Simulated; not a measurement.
**CuMoS2: density-of-states calculation (part 1 of 3)**

- system: CuMoS2 (R3m, 4 atoms in the cell)
- method: DFT with HSE06, PAW plane waves, spin-polarised (unnamed code)

The structure is a generated one, with these elements put on the sites of a known structure type; it need not be a known phase. It belongs to a series of runs on one base structure; here: another self-consistent electronic state. Figures and captions count atoms from 1; the log counts them from 0 in places.

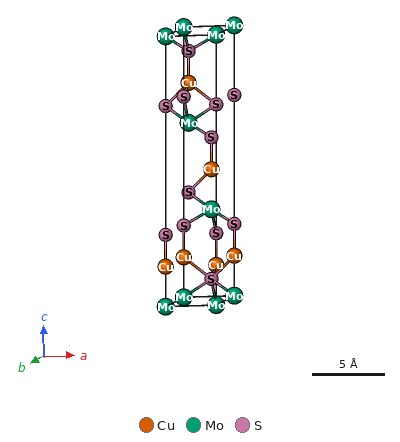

**Figure 1.** The input geometry (ball-and-stick view of the cell 3 times as large as that of the calculation, set on its symmetry axes, seen at an oblique angle). Near neighbours in the crystal (not all of them lie inside the picture): Cu has 4 S at 2.25 to 2.48 Å; Mo has 6 S at 2.43 to 2.52 Å; S has 1 Cu at 2.25 Å and 3 Mo at 2.43 Å; S has 3 Cu at 2.48 Å and 3 Mo at 2.52 Å.

### Input file
```yaml
crystal:
  lattice:
    - [3.56371487, 0.0, 0.0]
    - [-1.78185744, 3.0862702, 0.0]
    - [0.0, -2.05750977, 6.38005541]
  atoms:
    - { symbol: Cu, position: [0.1481, 0.2962, 0.4443] }
    - { symbol: Mo, position: [0.0, 0.0, 0.0], spin: -0.71 }
    - { symbol: S, position: [0.2657, 0.5314, 0.7971] }
    - { symbol: S, position: [0.7425, 0.485, 0.2275] }
kpoints:
  mp_grid: { grid: [6, 6, 6], shift: [0, 0, 0] }
magnetization:
  spin_polarized: true
scf:
  occupations: { method: fermi_dirac }
hamiltonian:
  pseudopotentials: { kind: paw }
  xc: hse06
basis:
  ecutwfc: 420
  fft_grid_basis: typed
output:
  forces: true
  stress: true
  eigenvalues: true
  bader: true
  populations: true
  elf: true
  write_potential: true
  volumetric_format: npy
  dos:
    e_range: [-12, 8]
    de: 0.05
    projected: { site_lists: { Cu: [Cu], Mo: [Mo], S: [S] } }
  write_density: true
```

Hardware: 2 threads of Arm Neoverse V2, 24 GiB of memory available, shared host.

Run as:
```bash
dft run input.yaml --threads 2 --pin off --max-ram 5120MiB --backend cpu --events-out ev --progress --plain --runs-dir out
```

### What the program printed
```
Warning: crystal.lattice misses the space group found at crystal.symmetry.tolerance 1.0e-5 in a digit that the deck types, which is why this is a warning: making the lattice exact moves one of its numbers by a whole unit of that number's last typed decimal, or more. The operation that it misses by the most changes a squared length by the fraction 1.77e-6. The run uses the lattice that is a stretch of the typed one, with no rotation, onto the one that keeps every operation to a double's rounding (on a very oblique basis the stretch itself rounds by more); the deck's lattice vector that moved farthest moved by 1.74e-6 Å. To run the lattice as typed, set crystal.symmetry.tolerance under 3.40e-9, the least fraction by which an operation that the lattice misses changes a squared length (the same key also sets how far an atom may lie from its image, so lowering it can lose operations that the atoms keep only within it), or set crystal.symmetry.detect: false (a key that needs symmetry detection or time reversal refuses this as the deck is read). crystal.lattice made exact, in Å and degrees: [[3.563716365762234, 2.8867514519150896e-9, 9.309512344487877e-10], [-1.7818581853811168, 3.086268903188946, -8.945725215218577e-7], [3.209892560849597e-16, -2.0575107547552687, 6.3800560060721665]]. Pasted over the deck's crystal.lattice, beside positions in fractional coordinates, it runs the same cell (given as lengths and angles, that cell in the form's own orientation, a rigid turn of the misfit's size from the one run here, for which a checkpoint.post_process_only pass over this run's state can be refused: where this run relaxes nothing, give such a pass this deck's own crystal.lattice, as typed; behind a relaxation, as crystal.lattice, the state's own cell, identity.cell in its checkpoint.json), and a matrix so pasted ends this notice, except on a very skew basis of the lattice, where the rounding of the pasted numbers themselves can read as a misfit: the cell is then moved again, and that move is told again. The lattice as run is in this notice's lattice.as_run_ang field (Run.prep()["deck_notices"] in Python, the deck_notice line of an events file, deck_notices of dft run --dry-run=json, or deck_notices in record.json in the deck's checkpoint.write directory).
Warning: output.stress: scf.convergence.dr2_threshold = 1e-7 eV (the SCF's general default) is looser than the 4e-10 eV advised for a printed stress (1e-10 eV for each atom of the cell: 4). What an SCF threshold leaves in a stress goes as its square root, and in the free energy as the threshold itself, and one threshold admits the most on a small cell: of the crystals measured, under no hybrid functional and no lock of the moments, on runs that ended without the residual-converged pass, on stresses that held no estimate of that error, the worst erred by over 100 MPa in a component at 1e-7 eV an atom and by under 5 at 1e-10. Set scf.convergence.dr2_threshold to 4e-10 eV or tighter. The threshold is an SCF's pass mark: one that does not reach it within its budget of iterations ends unconverged, or closes short of it on a stop that the run arms, and scf.convergence.dr2_threshold's page says what that costs each kind of run
Warning: output.stress: scf.exx.energy_threshold = 1e-6 eV is looser than the 4e-8 eV advised for a stress under a hybrid functional (1e-8 eV for each atom of the cell: 4). Every SCF of the exchange loop can meet its threshold on dr2 while the loop round them stops early: no threshold on dr2 bounds what that leaves in the stress. Set scf.exx.energy_threshold to 4e-8 eV or tighter. The threshold is the loop's pass mark: a loop that does not reach it within its budget of cycles ends unconverged, and scf.exx.energy_threshold's page has the law
Engine: dft, aarch64-unknown-linux-gnu
Pseudopotentials: kind: paw
Pseudopotential: Cu, paw, valence charge 19, recommended cutoff 420 eV (normal), Cu.paw
Pseudopotential: Mo, paw, valence charge 14, recommended cutoff 420 eV (normal), Mo.paw
Pseudopotential: S, paw, valence charge 6, recommended cutoff 420 eV (normal), S.paw
Functional definition: HSE06
  parameter a = 0.25
  parameter omega = 0.11/bohr
  exchange = pbe_x - a*pbe_x_sr(omega) + a*exact_x_sr(omega)
  correlation = pbe_c
Crystal: 4 atoms, lattice volume = 70.172 Å³
Basis set: ecut = 420 eV, 1347 PW (Γ), exchange–correlation on 48×48×90 points (8 copies of the dense FFT grid, shifted against one another)
Bands: 28, of which v1, the nominal top of the filled ones, is band 23 counted from 1 (22 counted from 0)
Symmetry: 6 space group operations
Space group: R3m (ITA 160), of the structure as read, at distance tolerance 4.1e-5 Å
Magnetic group: BNS 160.65 (UNI 1295), of the structure as read, at distance tolerance 4.1e-5 Å
k-points: 32 of 216 (time reversal used)
Non-local potential: Cu, projectors of the file, l = 0: 3, l = 1: 2, l = 2: 3, l = 3: 1
Non-local potential: Mo, projectors of the file, l = 0: 3, l = 1: 2, l = 2: 2, l = 3: 1
Non-local potential: S, projectors of the file, l = 0: 2, l = 1: 2, l = 2: 2
PAW form: soft (Blöchl's): semilocal exchange-correlation on the pseudo side does not see the compensation charge
PAW frozen core: Cu, regenerated for the run's functional, and the local potential with it (the file was generated under x = pbe(κ = 0.804, μ = 0.2195149727645171), c = pbe(β = 0.06672455060314922))
PAW frozen core: Mo, regenerated for the run's functional, and the local potential with it (the file was generated under x = pbe(κ = 0.804, μ = 0.2195149727645171), c = pbe(β = 0.06672455060314922))
PAW frozen core: S, regenerated for the run's functional, and the local potential with it (the file was generated under x = pbe(κ = 0.804, μ = 0.2195149727645171), c = pbe(β = 0.06672455060314922))
PAW one-centre angular grid: Cu, 590 points (default); XC on 64 Gauss nodes
PAW one-centre angular grid: Mo, 590 points (default); XC on 64 Gauss nodes
PAW one-centre angular grid: S, 110 points (default); XC on 64 Gauss nodes
Initial density: superposition of atomic densities (chi_scale 0.1, normalization cell, long waves kept (reshape's long-wave potential 0.20 eV rms))
Starting moments: Σ|m| = 0.71 μB on 1 of 4 sites
Initial wavefunctions: pseudopotential atomic-orbital guess
Functional: x = pbe(κ = 0.804, μ = 0.2195149727645171), c = pbe(β = 0.06672455060314922), warm-up for x = pbe(κ = 0.804, μ = 0.2195149727645171) + 0.25 (exact − pbe) at short range (hse, ω = 0.20786987370883472 Å⁻¹), c = pbe(β = 0.06672455060314922); HSE06 as pw.x's `hse` composes it (authors' and Libxc's form: `xc: wpbeh`)
iter 1 solved again at ethr=3.04e-2 eV; its pass at ethr=1.00e-1 eV (dr2=1.37e1 eV) is discarded
SCF iter   1: F=—  HF=-13388.904851 eV  |F-HF|=—  |Δ(HF+E_count)|=         —  Δρ=5.78e-2 (↑3.70e-2 ↓5.78e-2)  dr2=1.36e1  dr2_m=1.18e-1  M=-0.324 μB ∫|m|=0.339 μB  β_m=0.30  ethr=3.04e-2  ⟨swp⟩=2.0  Hψ=8588  notcnv=0
preconditioner: auto → Kerker (q_TF=auto, 2.534 Å⁻¹)  [metal: Δε(μ)=0.032 eV  Ē_g=8.223 eV  σ=0.100 eV  W_gap=0.08  n_scr=22 (ndim 8)  ℏωp=23.9 eV  f_vac=0.004  D(μ)=2.28/eV (n_scr^D=22)]
spin=Collinear: Kerker preconditioning applied to the charge; magnetization (m = ρ↑ − ρ↓) channel mixes plain (no charge-response kernel on spin).
SCF iter   2: F=—  HF=-13387.064548 eV  |F-HF|=—  |Δ(HF+E_count)|=    1.84e0  Δρ=3.45e-2 (↑2.20e-2 ↓3.45e-2)  dr2=4.27e0  dr2_m=5.69e-2  M=-0.305 μB ∫|m|=0.321 μB  β_m=0.30  ethr=3.03e-2  ⟨swp⟩=2.5  Hψ=3634  notcnv=0
iter 3 solved again at ethr=8.54e-4 eV; its pass at ethr=9.49e-3 eV (dr2=3.84e-1 eV) is discarded
SCF iter   3: F=—  HF=-13386.467086 eV  |F-HF|=—  |Δ(HF+E_count)|=   5.97e-1  Δρ=1.47e-2 (↑1.47e-2 ↓1.05e-2)  dr2=3.74e-1  dr2_m=1.47e-2  M=-0.432 μB ∫|m|=0.444 μB  β_m=0.30  ethr=8.54e-4  ⟨swp⟩=2.2  Hψ=7884  notcnv=0
SCF iter   4: F=—  HF=-13386.679267 eV  |F-HF|=—  |Δ(HF+E_count)|=   2.12e-1  Δρ=2.08e-2 (↑1.30e-2 ↓2.08e-2)  dr2=1.64e0  dr2_m=1.89e-2  M=-0.305 μB ∫|m|=0.321 μB  β_m=0.30  ethr=8.30e-4  ⟨swp⟩=4.1  Hψ=5356  notcnv=0  defer=2
SCF iter   5: F=—  HF=-13386.451672 eV  |F-HF|=—  |Δ(HF+E_count)|=   2.28e-1  Δρ=7.17e-3 (↑3.92e-3 ↓7.17e-3)  dr2=1.39e-1  dr2_m=6.77e-3  M=-0.343 μB ∫|m|=0.355 μB  β_m=0.30  ethr=8.30e-4  ⟨swp⟩=3.3  Hψ=4225  notcnv=0  defer=1
SCF iter   6: F=—  HF=-13386.436687 eV  |F-HF|=—  |Δ(HF+E_count)|=   1.50e-2  Δρ=2.58e-3 (↑2.58e-3 ↓2.10e-3)  dr2=4.15e-3  dr2_m=2.83e-3  M=-0.370 μB ∫|m|=0.380 μB  β_m=1.00  ethr=3.10e-4  ⟨swp⟩=3.3  Hψ=3888  notcnv=0  defer=2
SCF iter   7: F=—  HF=-13386.438955 eV  |F-HF|=—  |Δ(HF+E_count)|=   2.27e-3  Δρ=1.59e-3 (↑1.43e-3 ↓1.59e-3)  dr2=6.11e-3  dr2_m=1.31e-4  M=-0.374 μB ∫|m|=0.383 μB  β_m=0.30  ethr=9.22e-6  ⟨swp⟩=3.4  Hψ=4461  notcnv=0
SCF iter   8: F=—  HF=-13386.439344 eV  |F-HF|=—  |Δ(HF+E_count)|=   3.89e-4  Δρ=8.24e-4 (↑7.55e-4 ↓8.24e-4)  dr2=2.77e-3  dr2_m=9.77e-5  M=-0.375 μB ∫|m|=0.384 μB  β_m=0.30  ethr=9.22e-6  ⟨swp⟩=3.0  Hψ=3654  notcnv=0
Mixer restart at iter 8: flushing history
spin-set hold released at iteration 8 (site moments contracting): the magnetisation degrees of freedom join the quasi-Newton model from the next iteration; the mixer history was flushed
SCF iter   9: F=—  HF=-13386.439184 eV  |F-HF|=—  |Δ(HF+E_count)|=   1.61e-4  Δρ=4.79e-4 (↑4.79e-4 ↓4.70e-4)  dr2=3.09e-4  dr2_m=8.44e-5  M=-0.379 μB ∫|m|=0.388 μB  β_m=0.38  ethr=6.15e-6  ⟨swp⟩=2.0  Hψ=3330  notcnv=0
SCF iter  10: F=—  HF=-13386.439288 eV  |F-HF|=—  |Δ(HF+E_count)|=   1.04e-4  Δρ=3.58e-4 (↑3.50e-4 ↓3.58e-4)  dr2=1.91e-4  dr2_m=6.15e-5  M=-0.383 μB ∫|m|=0.392 μB  β_m=0.43  ethr=6.87e-7  ⟨swp⟩=3.0  Hψ=4069  notcnv=0
SCF iter  11: F=—  HF=-13386.439420 eV  |F-HF|=—  |Δ(HF+E_count)|=   1.32e-4  Δρ=3.99e-4 (↑3.54e-4 ↓3.99e-4)  dr2=1.50e-4  dr2_m=4.31e-5  M=-0.389 μB ∫|m|=0.398 μB  β_m=0.49  ethr=4.25e-7  ⟨swp⟩=3.0  Hψ=3835  notcnv=0
SCF iter  12: F=—  HF=-13386.439500 eV  |F-HF|=—  |Δ(HF+E_count)|=   7.99e-5  Δρ=2.58e-4 (↑1.97e-4 ↓2.58e-4)  dr2=2.36e-5  dr2_m=3.11e-5  M=-0.398 μB ∫|m|=0.407 μB  β_m=0.65  ethr=3.34e-7  ⟨swp⟩=3.0  Hψ=3753  notcnv=0
SCF iter  13: F=—  HF=-13386.439564 eV  |F-HF|=—  |Δ(HF+E_count)|=   6.37e-5  Δρ=2.21e-4 (↑2.13e-4 ↓2.21e-4)  dr2=1.89e-5  dr2_m=2.43e-5  M=-0.409 μB ∫|m|=0.419 μB  β_m=0.54  ethr=5.25e-8  ⟨swp⟩=4.0  Hψ=4634  notcnv=0
SCF iter  14: F=—  HF=-13386.439625 eV  |F-HF|=—  |Δ(HF+E_count)|=   6.16e-5  Δρ=1.99e-4 (↑1.68e-4 ↓1.99e-4)  dr2=6.58e-6  dr2_m=2.07e-5  M=-0.425 μB ∫|m|=0.435 μB  β_m=0.61  ethr=4.20e-8  ⟨swp⟩=4.0  Hψ=4685  notcnv=0
SCF iter  15: F=—  HF=-13386.439688 eV  |F-HF|=—  |Δ(HF+E_count)|=   6.30e-5  Δρ=1.88e-4 (↑1.44e-4 ↓1.88e-4)  dr2=1.38e-5  dr2_m=1.53e-5  M=-0.443 μB ∫|m|=0.453 μB  β_m=0.19  ethr=1.46e-8  ⟨swp⟩=4.2  Hψ=5069  notcnv=0
SCF iter  16: F=—  HF=-13386.439728 eV  |F-HF|=—  |Δ(HF+E_count)|=   3.94e-5  Δρ=1.32e-4 (↑1.20e-4 ↓1.32e-4)  dr2=6.53e-7  dr2_m=1.00e-5  M=-0.457 μB ∫|m|=0.468 μB  β_m=0.56  ethr=1.46e-8  ⟨swp⟩=4.2  Hψ=4878  notcnv=0
SCF iter  17: F=—  HF=-13386.439808 eV  |F-HF|=—  |Δ(HF+E_count)|=   7.99e-5  Δρ=1.94e-5 (↑1.94e-5 ↓1.87e-5)  dr2=4.13e-7  dr2_m=1.29e-7  M=-0.509 μB ∫|m|=0.521 μB  β_m=0.82  ethr=1.45e-9  ⟨swp⟩=6.0  Hψ=7055  notcnv=0
SCF iter  18: F=—  HF=-13386.439808 eV  |F-HF|=—  |Δ(HF+E_count)|=   6.10e-7  Δρ=8.42e-6 (↑8.42e-6 ↓6.18e-6)  dr2=7.01e-8  dr2_m=2.73e-8  M=-0.511 μB ∫|m|=0.524 μB  β_m=0.91  ethr=9.18e-10  ⟨swp⟩=3.9  Hψ=4704  notcnv=0
SCF iter  19: F=—  HF=-13386.439808 eV  |F-HF|=—  |Δ(HF+E_count)|=   1.45e-7  Δρ=4.90e-6 (↑4.25e-6 ↓4.90e-6)  dr2=2.94e-8  dr2_m=5.67e-9  M=-0.512 μB ∫|m|=0.525 μB  β_m=0.96  ethr=1.56e-10  ⟨swp⟩=4.0  Hψ=4820  notcnv=0
SCF iter  20: F=—  HF=-13386.439808 eV  |F-HF|=—  |Δ(HF+E_count)|=   1.95e-8  Δρ=2.86e-6 (↑2.86e-6 ↓2.83e-6)  dr2=1.28e-8  dr2_m=1.47e-9  M=-0.513 μB ∫|m|=0.526 μB  β_m=0.88  ethr=6.54e-11  ⟨swp⟩=4.5  Hψ=5424  notcnv=0
SCF iter  21: F=-13386.439808 eV  HF=-13386.439808 eV  |F-HF|=2.93e-10  |Δ(HF+E_count)|=   7.03e-9  Δρ=6.17e-7 (↑4.39e-7 ↓6.17e-7)  dr2=6.09e-10  dr2_m=1.37e-10  M=-0.513 μB ∫|m|=0.526 μB  ethr=2.85e-11  ⟨swp⟩=4.0  Hψ=4771  notcnv=0
SCF 1 converged in 21 iterations: F = -13386.439808 eV  dr2 = 6.09e-10
  greatest PAW one-centre occupation: 1.000 electrons in one spin orbital (limit 2), on the Cu atom at site 0 (counted from 0), in its partial waves of l = 0
Initial density: handed on by an earlier stage of this run
Starting moments: Σ|m| = 0.71 μB on 1 of 4 sites; this step starts from the density that it was given
Initial wavefunctions: those handed on with the density
Functional: x = pbe(κ = 0.804, μ = 0.2195149727645171) + 0.25 (exact − pbe) at short range (hse, ω = 0.20786987370883472 Å⁻¹), c = pbe(β = 0.06672455060314922); HSE06 as pw.x's `hse` composes it (authors' and Libxc's form: `xc: wpbeh`)
Exchange kernel: α = 0.2500, screened, ω = 0.2079 Å⁻¹, Wigner–Seitz truncation, v(0) = 1046.2209 eV·Å³, q-mesh 6×6×6, nearest image of the exchange supercell L = 21.38 Å, pair-density grid 24×20×45, without the augmentation charges, whose exchange is taken in its separable form by FFT convolution over the k-point mesh (the finest that the files' search goes to), smooth part of the exact exchange by density-matrix convolution
Frozen-core exchange: fock
iter 1 solved again at ethr=2.06e-3 eV; its pass at ethr=1.00e-1 eV (dr2=9.27e-1 eV) is discarded
```

Time and hardware: the unnamed-code run behind this (4 atoms in its input) took 4 min on 2 threads of Arm Neoverse V2. The machine was shared with other jobs. The unnamed code was a development build.
